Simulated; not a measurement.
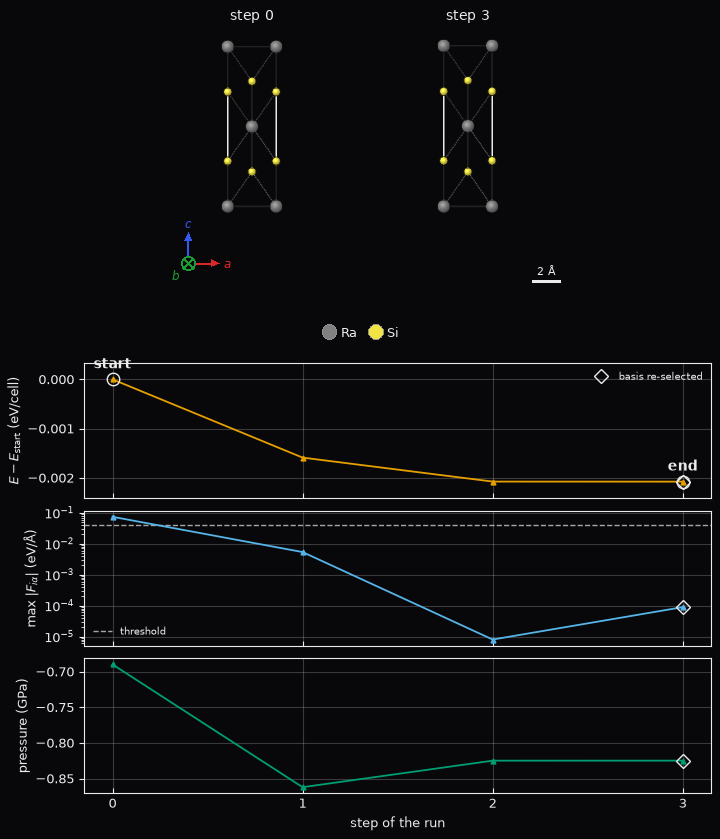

First and last geometry of a relaxation of solid RaSi2 (built on the MoSi2 type) (coarse preliminary run), with the history of the run. The picture is a ball-and-stick view of the conventional cell (2 times the calculation's cell), seen along the b axis. Lengths and directions refer to the drawn axes.

Case: volume 24.820 Å^3/atom.

Method: DFT PBEsol, scalar-relativistic, plane waves, PAW.

Input
```yaml
crystal:
  lattice:
    - [-1.7808842133, 1.7808842133, 5.8693343291]
    - [1.7808842133, -1.7808842133, 5.8693343291]
    - [1.7808842133, 1.7808842133, -5.8693343291]
  atoms:
    - { symbol: Ra, position: [0.0, 0.0, 0.0] }
    - { symbol: Si, position: [0.2833220218, 0.2833220218, 0.0] }
    - { symbol: Si, position: [0.7166779782, 0.7166779782, 0.0] }
basis:
  ecutwfc: 600
  ecutrho_ratio: 5
kpoints:
  mp_grid: { grid: [6, 6, 6] }
hamiltonian:
  xc: pbesol
scf:
  occupations: { method: gaussian, width: 0.05 }
output:
  forces: true
  stress: true
  eigenvalues: true
relax:
  f_tol: 0.04
  max_steps: 40
  cell: { stress_tol: 0.4, fix: [volume] }
```

Command:
```bash
dft run input.yaml --threads 4 --pin off --max-ram 4096MiB --backend cpu --events-out ev --progress --plain --runs-dir out
```

> What do the curves and the structures tell?

It converged. The largest moves relative to the cell, 0.012 Å, are those of Si2 and Si3. Si3 goes along −c. Ra stays in place. The drawn cell changes at constant volume: a = b 3.562 → 3.552 Å (−0.3 %), c 11.739 → 11.806 Å (+0.6 %). Near-neighbour distances that change, for instance: Ra1–Si2 3.326 → 3.357 Å, Ra1–Ra1 3.562 → 3.552 Å. The space group stays I4/mmm (No. 139). The energy falls by 2.1 meV per cell of the calculation in 2 accepted moves (3 points after the start). Largest force component: 0.074 eV/Å at the start, under 0.0001 eV/Å at the end. The pressure goes from −0.69 to −0.82 GPa. At 1 point the geometry stayed and the basis and grid were re-selected for the new cell (energy shift of less than 0.05 meV per cell of the calculation at most each time).

```json
{"step": "0", "E − E(0), meV/atom": "0.00", "largest force component, eV/Å": "0.0740", "pressure, GPa": "-0.69", "note": ""}
{"step": "1", "E − E(0), meV/atom": "-0.53", "largest force component, eV/Å": "0.0054", "pressure, GPa": "-0.86", "note": ""}
{"step": "2", "E − E(0), meV/atom": "-0.69", "largest force component, eV/Å": "0.0000", "pressure, GPa": "-0.82", "note": ""}
{"step": "3", "E − E(0), meV/atom": "-0.69", "largest force component, eV/Å": "0.0001", "pressure, GPa": "-0.82", "note": "same geometry, new basis"}
```

Cost: the PBEsol fixed-volume relaxation behind this (3 atoms in its input) took 10 s of wall time on 4 threads of Arm Neoverse N1, with a peak memory of 0.56 GiB. The host was shared with other jobs. The program was a development build.
